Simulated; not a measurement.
**Run report: LaMg, single-point calculation**

System: LaMg (32 atoms in the cell).
Method: DFT r2SCAN, scalar-relativistic, plane waves, PAW, no spin polarisation.

The structure was built on a prototype by a generator; it need not be a known phase. It belongs to a series of runs on one base structure; here: the perfect crystal in a cell of 32 atoms. Figures and captions count atoms from 1; the log counts them from 0 in places.

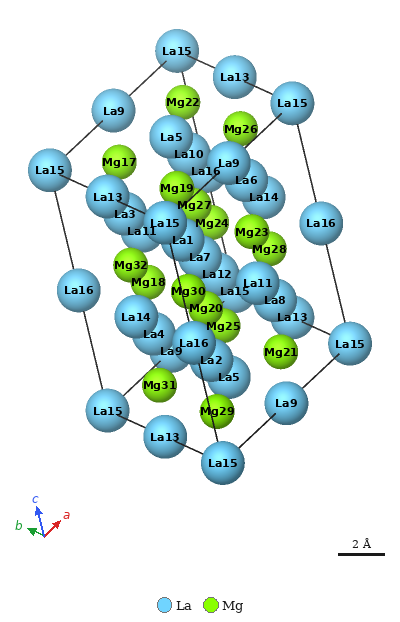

*The input geometry (spheres-only view of the cell of the calculation, seen slightly off an axis; atoms are numbered from 1 in the order of the input). An atom can appear more than once, as a periodic image.*

Input file
```yaml
crystal:
  lattice:
    - [7.9601043649, 7.9601043649, 0.0]
    - [7.9601043649, 0.0, -7.9601043649]
    - [0.0, 7.9601043649, -7.9601043649]
  atoms:
    - { symbol: La, position: [0.25, 0.25, 0.75] }
    - { symbol: La, position: [0.25, 0.25, 0.25] }
    - { symbol: La, position: [0.25, 0.75, 0.75] }
    - { symbol: La, position: [0.25, 0.75, 0.25] }
    - { symbol: La, position: [0.5, 0.5, 0.0] }
    - { symbol: La, position: [0.75, 0.25, 0.75] }
    - { symbol: La, position: [0.5, 0.5, 0.5] }
    - { symbol: La, position: [0.75, 0.25, 0.25] }
    - { symbol: La, position: [0.5, 0.0, 0.0] }
    - { symbol: La, position: [0.75, 0.75, 0.75] }
    - { symbol: La, position: [0.5, 0.0, 0.5] }
    - { symbol: La, position: [0.75, 0.75, 0.25] }
    - { symbol: La, position: [0.0, 0.5, 0.0] }
    - { symbol: La, position: [0.0, 0.5, 0.5] }
    - { symbol: La, position: [0.0, 0.0, 0.0] }
    - { symbol: La, position: [0.0, 0.0, 0.5] }
    - { symbol: Mg, position: [0.375, 0.875, 0.875] }
    - { symbol: Mg, position: [0.375, 0.875, 0.375] }
    - { symbol: Mg, position: [0.375, 0.375, 0.875] }
    - { symbol: Mg, position: [0.375, 0.375, 0.375] }
    - { symbol: Mg, position: [0.625, 0.125, 0.125] }
    - { symbol: Mg, position: [0.875, 0.875, 0.875] }
    - { symbol: Mg, position: [0.625, 0.125, 0.625] }
    - { symbol: Mg, position: [0.875, 0.875, 0.375] }
    - { symbol: Mg, position: [0.625, 0.625, 0.125] }
    - { symbol: Mg, position: [0.875, 0.375, 0.875] }
    - { symbol: Mg, position: [0.625, 0.625, 0.625] }
    - { symbol: Mg, position: [0.875, 0.375, 0.375] }
    - { symbol: Mg, position: [0.125, 0.125, 0.125] }
    - { symbol: Mg, position: [0.125, 0.125, 0.625] }
    - { symbol: Mg, position: [0.125, 0.625, 0.125] }
    - { symbol: Mg, position: [0.125, 0.625, 0.625] }
basis:
  ecutwfc: 500
  xc_grid: 3
kpoints:
  mp_grid: { grid: [2, 2, 2], shift: [0.0, 0.0, 0.0] }
hamiltonian:
  xc: r2scan
scf:
  occupations: { method: gaussian, width: 0.05 }
output:
  forces: true
  stress: true
  eigenvalues: true
```

Machine: 8 threads of Intel Xeon (Granite Rapids), 32 GiB of memory available, shared host.

Command:
```bash
dft run input.yaml --threads 8 --pin off --max-ram 14336MiB --backend cpu --events-out ev --progress --plain --runs-dir out
```

Output
```
Engine: dft, x86_64-unknown-linux-gnu
Pseudopotentials: kind: paw
Pseudopotential: La, paw, valence charge 11, recommended cutoff 500 eV (meta_gga), La.paw
Pseudopotential: Mg, paw, valence charge 10, recommended cutoff 500 eV (meta_gga), Mg.paw
Functional definition: r2SCAN
  parameter k0 = 0.174
  parameter k1 = 0.065
  parameter a1 = 4.9479
  exchange = r2scan_x(k0 = k0, k1 = k1, a1 = a1)
  correlation = r2scan_c
Crystal: 32 atoms, lattice volume = 1008.756 Å³
Basis set: ecut = 500 eV, 25605 PW (Γ), exchange–correlation on 270×270×270 points (27 copies of the dense FFT grid, shifted against one another)
Bands: 202, of which v1, the nominal top of the filled ones, is band 168 counted from 1 (167 counted from 0)
Symmetry: 768 space group operations
Space group: Pm-3m (ITA 221), of the structure as read, at distance tolerance 1.0e-4 Å
k-points: 3 of 8
Non-local potential: La, projectors of the file, l = 0: 3, l = 1: 2, l = 2: 2, l = 3: 3
Non-local potential: Mg, projectors of the file, l = 0: 3, l = 1: 2, l = 2: 1
PAW form: soft (Blöchl's): semilocal exchange-correlation on the pseudo side does not see the compensation charge
PAW frozen core: La, regenerated for the run's functional (the file was generated under x = pbe(κ = 0.804, μ = 0.2195149727645171), c = pbe(β = 0.06672455060314922))
PAW frozen core: Mg, regenerated for the run's functional (the file was generated under x = pbe(κ = 0.804, μ = 0.2195149727645171), c = pbe(β = 0.06672455060314922))
PAW one-centre angular grid: La, 974 points (default); XC on 160 Gauss nodes
PAW one-centre angular grid: Mg, 302 points (default); XC on 224 Gauss nodes
Initial density: superposition of atomic densities (neutral atoms: chi_scale 0, normalization atom), corrected by the library's trained network
Initial wavefunctions: pseudopotential atomic-orbital guess
Functional: x = r2scan, c = r2scan; τ floored in thin density (d = 2e-4 eV/Å³)
SCF iter   1: F=—  HF=-131060.327396 eV  |F-HF|=—  |Δ(HF+E_count)|=         —  Δρ=7.07e-3  dr2=5.33e-1  dr2_τ=3.08e-2  ethr=1.77e-3  ⟨swp⟩=10.0  Hψ=2894  notcnv=0
preconditioner: auto → Resta (q_TF=auto, 2.272 Å⁻¹)  ε∞=15.3  [insulator: Δε(μ)=0.102 eV  Ē_g=2.762 eV  σ=0.050 eV  W_gap=0.58  n_scr=180 (ndim 8)  ℏωp=10.5 eV  f_vac=0.000  D(μ)=67.23/eV (n_scr^D=724)  ε∞_Penn≈15.3]
SCF iter   2: F=—  HF=-131061.144787 eV  |F-HF|=—  |Δ(HF+E_count)|=   8.17e-1  Δρ=3.49e-3  dr2=1.80e-1  dr2_τ=4.27e-3  ethr=1.59e-4  ⟨swp⟩=3.0  Hψ=1099  notcnv=0  defer=54
SCF iter   3: F=—  HF=-131061.120880 eV  |F-HF|=—  |Δ(HF+E_count)|=   2.39e-2  Δρ=7.46e-4  dr2=9.19e-3  dr2_τ=4.71e-4  ethr=5.37e-5  ⟨swp⟩=3.3  Hψ=904  notcnv=0  defer=30
automatic band count: iteration 3 solves 194 bands in place of 202: the levels show a gap, and the empty bands left out lie too high to hold charge; the band table lists the bands solved (type scf.n_extra_bands for more)
SCF iter   4: F=—  HF=-131061.123560 eV  |F-HF|=—  |Δ(HF+E_count)|=   2.68e-3  Δρ=2.86e-4  dr2=1.42e-3  dr2_τ=1.49e-5  ethr=2.73e-6  ⟨swp⟩=2.0  Hψ=860  notcnv=0  defer=30
SCF iter   5: F=—  HF=-131061.124078 eV  |F-HF|=—  |Δ(HF+E_count)|=   5.18e-4  Δρ=7.13e-5  dr2=7.93e-5  dr2_τ=8.67e-7  ethr=4.22e-7  ⟨swp⟩=2.0  Hψ=846  notcnv=0  defer=30
SCF iter   6: F=—  HF=-131061.124690 eV  |F-HF|=—  |Δ(HF+E_count)|=   6.12e-4  Δρ=2.80e-5  dr2=1.46e-5  dr2_τ=1.99e-7  ethr=2.36e-8  ⟨swp⟩=2.7  Hψ=1025  notcnv=0  defer=30
SCF iter   7: F=—  HF=-131061.124692 eV  |F-HF|=—  |Δ(HF+E_count)|=   2.75e-6  Δρ=5.75e-6  dr2=3.70e-7  dr2_τ=1.31e-9  ethr=4.34e-9  ⟨swp⟩=2.3  Hψ=990  notcnv=0  defer=30
SCF iter   8: F=-131061.124692 eV  HF=-131061.124692 eV  |F-HF|=8.73e-11  |Δ(HF+E_count)|=   3.53e-8  Δρ=9.09e-7  dr2=1.57e-8  dr2_τ=1.65e-10  ethr=2.98e-11  ⟨swp⟩=14.3  Hψ=2850  notcnv=0
SCF 1 converged in 8 iterations: F = -131061.124692 eV  dr2 = 1.57e-8
  greatest PAW one-centre occupation: 1.000 electrons in one spin orbital (limit 2), on the Mg atom at site 31 (counted from 0), in its partial waves of l = 0
```

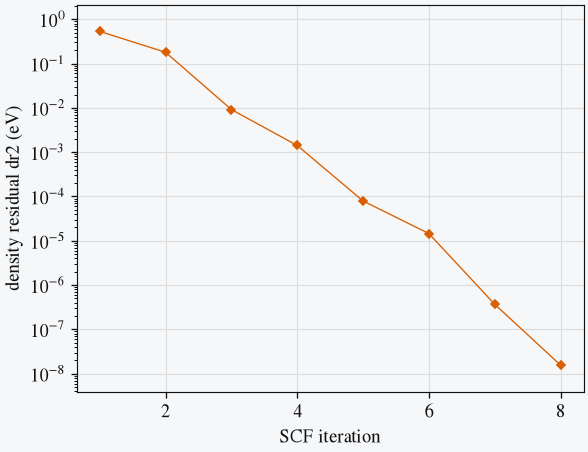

*Convergence of the self-consistent field: density residual dr2 against the SCF iteration.*

The residual falls at every step.

```
SCF converged after 8 iterations
Free energy (F): -131061.124692 eV
Harris-Foulkes:  -131061.124692 eV  (|F-HF|=8.73e-11)
Internal energy: -131061.038459 eV  (E = F + TS)
E sigma→0 (E₀):  -131061.081576 eV
Entropy (-TS):   -0.086233 eV (-2.695 meV/atom)
Fermi energy:    8.407455 eV
--- Per-component energies (eV) ---
  E_band       = -6759.325356
  E_kinetic    = 4243.114334
  E_local      = -32288.864264  (includes V_loc(G=0)·N_el)
  E_nonlocal   = 3023.444197
  E_hartree    = 11466.667811
  E_xc         = -2521.887383
  E_vxc        = -3159.132134  (∫ρ·V_xc dr)
  E_paw        = -91728.889264  (= ΣΔE_a)
  E_vpaw       = -1682.068207  (= ΣTr[D̂ρ^β])
  E_aug_tail   = -0.000024  (compensation charges beyond the density's cutoff)
  E_vtau       = 170.854532  (kinetic-family band-sum trace: ∫τ·v_τ [+ j·A + Jᵃ·Aᵃ] dr)
  E_ewald      = -23255.300734
  E_core_change = 0.676868  (= ΣΔE_core)
  E_smearing   = -0.086233  (= −TS)
  E_closure    = -0.000000  (closes the sum)
  Σ components = -131061.124692   (vs F -131061.124692, Δ=0.00e0)
--- Forces (eV/Å), atoms counted from 1 ---
  atom   1  La    -0.00000000    -0.00000000    -0.00000000
  atom   2  La     0.00000000    -0.00000000     0.00000000
  atom   3  La    -0.00000000     0.00000000    -0.00000000
  atom   4  La     0.00000000     0.00000000    -0.00000000
  atom   5  La     0.00000000    -0.00000000    -0.00000000
  atom   6  La     0.00000000    -0.00000000     0.00000000
  atom   7  La    -0.00000000    -0.00000000     0.00000000
  atom   8  La     0.00000000     0.00000000     0.00000000
  atom   9  La    -0.00000000     0.00000000    -0.00000000
  atom  10  La    -0.00000000     0.00000000    -0.00000000
  atom  11  La     0.00000000    -0.00000000    -0.00000000
  atom  12  La    -0.00000000     0.00000000     0.00000000
  atom  13  La     0.00000000     0.00000000     0.00000000
  atom  14  La     0.00000000    -0.00000000    -0.00000000
  atom  15  La     0.00000000     0.00000000     0.00000000
  atom  16  La     0.00000000     0.00000000    -0.00000000
  atom  17  Mg     0.00000000     0.00000000    -0.00000000
  atom  18  Mg     0.00000000     0.00000000    -0.00000000
  atom  19  Mg     0.00000000     0.00000000     0.00000000
  atom  20  Mg     0.00000000     0.00000000    -0.00000000
  atom  21  Mg     0.00000000     0.00000000     0.00000000
  atom  22  Mg     0.00000000     0.00000000    -0.00000000
  atom  23  Mg     0.00000000     0.00000000    -0.00000000
  atom  24  Mg     0.00000000     0.00000000    -0.00000000
  atom  25  Mg     0.00000000     0.00000000     0.00000000
  atom  26  Mg     0.00000000     0.00000000     0.00000000
  atom  27  Mg     0.00000000     0.00000000     0.00000000
  atom  28  Mg     0.00000000     0.00000000    -0.00000000
  atom  29  Mg     0.00000000     0.00000000    -0.00000000
  atom  30  Mg     0.00000000     0.00000000     0.00000000
  atom  31  Mg     0.00000000     0.00000000     0.00000000
  atom  32  Mg     0.00000000     0.00000000    -0.00000000
  max |Σ_I F_I| component: 5.56e-24 eV/Å
--- Stress (GPa, compression-positive) ---
        0.041224       0.000000       0.000000
        0.000000       0.041224      -0.000000
       -0.000000      -0.000000       0.041224
  P = ⅓ Tr σ = 0.0412 GPa (0.412 kbar)
--- Band table (eV) ---
  k-point 0: bands = ["-70.0685", "-70.0684", "-70.0684", "-70.0684", "-70.0684", "-70.0684", "-70.0684", "-70.0684", "-70.0684", "-70.0684", "-70.0684", "-70.0684", "-70.0684", "-70.0684", "-70.0684", "-70.0684", "-35.1692", "-35.1692", "-35.1692", "-35.1691", "-35.1691", "-35.1691", "-35.1691", "-35.1691", "-35.1691", "-35.1689", "-35.1689", "-35.1689", "-35.1685", "-35.1685", "-35.1685", "-35.1685", "-35.1685", "-35.1685", "-35.1685", "-35.1685", "-35.1684", "-35.1684", "-35.1684", "-35.1684",
      "-35.1684", "-35.1684", "-35.1684", "-35.1684", "-35.1684", "-35.1684", "-35.1684", "-35.1684", "-35.1684", "-35.1684", "-35.1684", "-35.1684", "-35.1679", "-35.1679", "-35.1679", "-35.1678", "-35.1678", "-35.1678", "-35.1678", "-35.1678", "-35.1678", "-35.1677", "-35.1677", "-35.1677", "-25.7132", "-25.6770", "-25.6770", "-25.6770", "-25.6603", "-25.6603", "-25.6603", "-25.6603", "-25.6603", "-25.6603", "-25.6603", "-25.6603", "-25.6427", "-25.6427", "-25.6427", "-25.6090",
      "-9.2678", "-9.2678", "-9.2678", "-9.1834", "-9.1834", "-9.1834", "-9.1834", "-9.1834", "-9.1834", "-9.1133", "-9.1133", "-9.1133", "-8.9797", "-8.9797", "-8.9797", "-8.9797", "-8.9797", "-8.9797", "-8.9797", "-8.9797", "-8.9519", "-8.9519", "-8.9519", "-8.9519", "-8.9519", "-8.9519", "-8.9519", "-8.9519", "-8.9519", "-8.9519", "-8.9519", "-8.9519", "-8.9519", "-8.9519", "-8.9519", "-8.9519", "-8.7687", "-8.7687", "-8.7687", "-8.7207",
      "-8.7207", "-8.7207", "-8.7207", "-8.7207", "-8.7207", "-8.6742", "-8.6742", "-8.6742", "3.3466", "5.3443", "5.3443", "5.3443", "5.3443", "5.3443", "5.3443", "5.3443", "5.3443", "5.4044", "5.4044", "5.4044", "5.9989", "5.9989", "5.9989", "6.1910", "6.1910", "6.1910", "6.7417", "6.7417", "6.7417", "7.8777", "7.8777", "8.1703", "8.1703", "8.1703", "8.1703", "8.1703", "8.1703", "8.1703", "8.1703", "8.1703",
      "8.1703", "8.1703", "8.1703", "8.1703", "8.1703", "8.1703", "8.1703", "8.3563", "8.3563", "8.3563", "8.7272", "8.7272", "8.7272", "8.8693", "8.8728", "8.8728", "8.8728", "8.8728", "8.8728", "8.8728", "9.2787", "9.2787", "9.2787", "9.2787", "9.2787", "9.2787", "9.2787", "9.2787", "9.7538", "9.7538", "9.7538", "9.7538", "9.7538", "9.7538"]
  k-point 1: bands = ["-70.0685", "-70.0685", "-70.0684", "-70.0684", "-70.0684", "-70.0684", "-70.0684", "-70.0684", "-70.0684", "-70.0684", "-70.0684", "-70.0684", "-70.0684", "-70.0684", "-70.0684", "-70.0684", "-35.1690", "-35.1690", "-35.1690", "-35.1690", "-35.1690", "-35.1690", "-35.1689", "-35.1689", "-35.1689", "-35.1689", "-35.1689", "-35.1689", "-35.1689", "-35.1689", "-35.1689", "-35.1689", "-35.1689", "-35.1689", "-35.1688", "-35.1688", "-35.1688", "-35.1688", "-35.1688", "-35.1688",
      "-35.1681", "-35.1681", "-35.1681", "-35.1681", "-35.1681", "-35.1681", "-35.1680", "-35.1680", "-35.1680", "-35.1680", "-35.1680", "-35.1680", "-35.1680", "-35.1680", "-35.1680", "-35.1680", "-35.1680", "-35.1680", "-35.1679", "-35.1679", "-35.1679", "-35.1679", "-35.1679", "-35.1679", "-25.6975", "-25.6975", "-25.6723", "-25.6723", "-25.6723", "-25.6723", "-25.6723", "-25.6723", "-25.6479", "-25.6479", "-25.6479", "-25.6479", "-25.6479", "-25.6479", "-25.6240", "-25.6240",
      "-9.1759", "-9.1759", "-9.1759", "-9.1759", "-9.1759", "-9.1759", "-9.1258", "-9.1258", "-9.1258", "-9.1258", "-9.1258", "-9.1258", "-9.1156", "-9.1156", "-9.1156", "-9.1156", "-9.1156", "-9.1156", "-9.0796", "-9.0796", "-9.0681", "-9.0681", "-9.0681", "-9.0681", "-8.8415", "-8.8415", "-8.8248", "-8.8248", "-8.8248", "-8.8248", "-8.7965", "-8.7965", "-8.7965", "-8.7965", "-8.7965", "-8.7965", "-8.7883", "-8.7883", "-8.7883", "-8.7883",
      "-8.7883", "-8.7883", "-8.7564", "-8.7564", "-8.7564", "-8.7564", "-8.7564", "-8.7564", "3.9829", "3.9829", "5.3129", "5.3129", "5.3129", "5.3129", "5.3129", "5.3129", "5.6428", "5.6428", "5.6428", "5.6428", "5.6428", "5.6428", "6.2134", "6.2134", "7.1794", "7.1794", "7.1794", "7.1794", "7.2724", "7.2724", "7.2724", "7.2724", "7.2724", "7.2724", "7.6249", "7.6249", "7.6249", "7.6249", "7.6249", "7.6249",
      "8.1524", "8.1524", "8.1524", "8.1524", "8.3992", "8.3992", "8.3992", "8.3992", "8.3992", "8.3992", "8.6101", "8.6101", "8.6101", "8.6101", "8.6101", "8.6101", "9.2597", "9.2597", "9.2597", "9.2597", "9.2597", "9.2597", "9.3072", "9.3072", "9.3072", "9.3072", "9.3072", "9.3072", "9.7536", "9.7536", "9.8560", "9.8560", "10.0131", "10.0131"]
  k-point 2: bands = ["-70.0685", "-70.0685", "-70.0684", "-70.0684", "-70.0684", "-70.0684", "-70.0684", "-70.0684", "-70.0684", "-70.0684", "-70.0684", "-70.0684", "-70.0684", "-70.0684", "-70.0684", "-70.0684", "-35.1691", "-35.1691", "-35.1691", "-35.1691", "-35.1691", "-35.1691", "-35.1691", "-35.1691", "-35.1690", "-35.1690", "-35.1690", "-35.1690", "-35.1686", "-35.1686", "-35.1685", "-35.1685", "-35.1685", "-35.1685", "-35.1685", "-35.1685", "-35.1685", "-35.1685", "-35.1684", "-35.1684",
      "-35.1684", "-35.1684", "-35.1684", "-35.1684", "-35.1684", "-35.1684", "-35.1684", "-35.1684", "-35.1684", "-35.1684", "-35.1683", "-35.1683", "-35.1679", "-35.1679", "-35.1679", "-35.1679", "-35.1678", "-35.1678", "-35.1678", "-35.1678", "-35.1677", "-35.1677", "-35.1677", "-35.1677", "-25.6951", "-25.6951", "-25.6776", "-25.6776", "-25.6776", "-25.6776", "-25.6599", "-25.6599", "-25.6599", "-25.6599", "-25.6430", "-25.6430", "-25.6430", "-25.6430", "-25.6259", "-25.6259",
      "-9.2259", "-9.2259", "-9.2259", "-9.2259", "-9.1876", "-9.1876", "-9.1876", "-9.1876", "-9.1486", "-9.1486", "-9.1486", "-9.1486", "-9.0263", "-9.0263", "-9.0038", "-9.0038", "-9.0038", "-9.0038", "-8.9815", "-8.9815", "-8.9815", "-8.9815", "-8.9586", "-8.9586", "-8.9586", "-8.9586", "-8.9366", "-8.9366", "-8.9366", "-8.9366", "-8.9218", "-8.9218", "-8.9218", "-8.9218", "-8.8995", "-8.8995", "-8.7448", "-8.7448", "-8.7448", "-8.7448",
      "-8.7213", "-8.7213", "-8.7213", "-8.7213", "-8.6975", "-8.6975", "-8.6975", "-8.6975", "4.1723", "4.1723", "4.8429", "4.8429", "4.8429", "4.8429", "5.8164", "5.8164", "5.8164", "5.8164", "5.9029", "5.9029", "5.9696", "5.9696", "5.9696", "5.9696", "6.9031", "6.9031", "6.9031", "6.9031", "7.4306", "7.4306", "7.4306", "7.4306", "7.5040", "7.5040", "7.5040", "7.5040", "7.7209", "7.7209", "7.7209", "7.7209",
      "7.7847", "7.7847", "7.7847", "7.7847", "7.8815", "7.8815", "8.2243", "8.2243", "8.5253", "8.5253", "8.5253", "8.5253", "8.9625", "8.9625", "8.9625", "8.9625", "9.2472", "9.2472", "9.2472", "9.2472", "9.4662", "9.4662", "9.4662", "9.4662", "9.7342", "9.7342", "9.8282", "9.8282", "9.8282", "9.8282", "9.8587", "9.8587", "9.8587", "9.8587"]
```

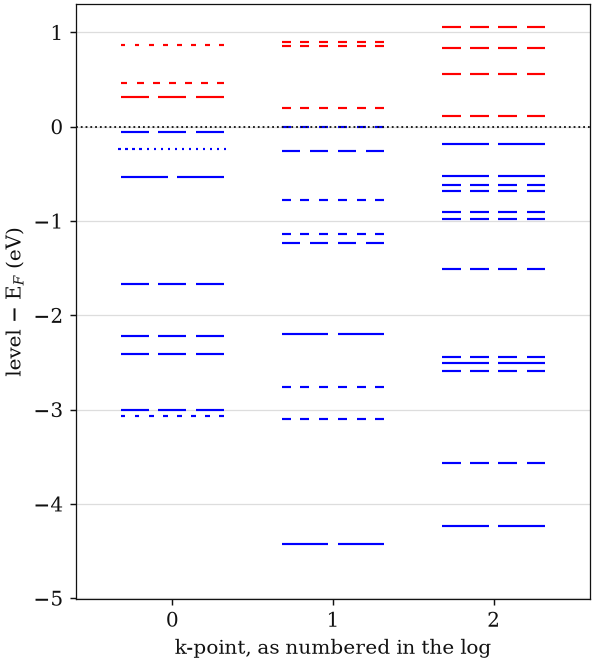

*Kohn–Sham levels near the Fermi level (dotted) at the few k-points that the log prints; levels within 0.02 eV of each other stand side by side.*

The system is metallic on the full mesh.

Key numbers

```tsv
quantity	value
outcome	converged
space group (tolerance 0.01 Å)	Pm-3m (221)
electrons treated	336
free energy	−131061.1247 eV
Fermi energy	8.407 eV
gap on the k-point mesh	none (metallic)
pressure	0.04 GPa
largest force (length of the vector)	under 0.001 eV/Å
wall time	10 s (CPU time 71 s)
peak memory	5.2 GiB
```
